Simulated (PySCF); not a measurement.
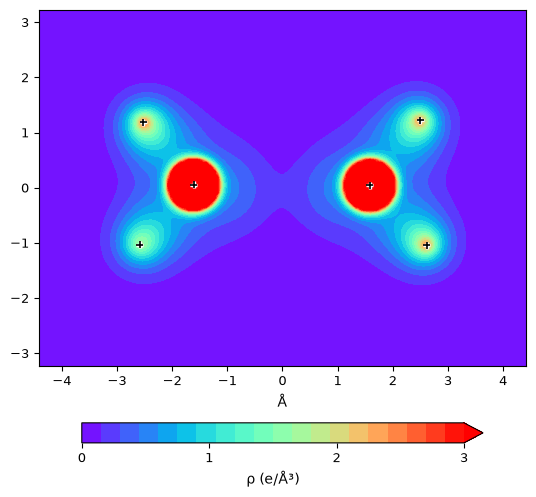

The electron density on a plane through atoms (crosses mark nuclei in the plane).

The calculation used PBE0/pcSseg-1, SCF density, gas phase, non-relativistic in PySCF 2.14.0.

Candidates:
A. C2H6O3S (SMILES COS(C)(=O)=O)
B. H8Si4 (SMILES [SiH2]1[SiH2][SiH2][SiH2]1)
C. C5H8O (SMILES C=C=CCOC)

Question: Which candidate gave the map?

Answer: Candidate B: H8Si4 on the plane of atoms H9, Si3 and H10, which holds Si and H.

Timing: 3 timed runs behind this (PBE0/pcSseg-1 NMR shielding; inputs of 12 to 14 atoms) took 14 to 24 s of wall time each, on one thread of Arm Neoverse N1 or Arm Neoverse V2. The hosts were shared with other jobs.
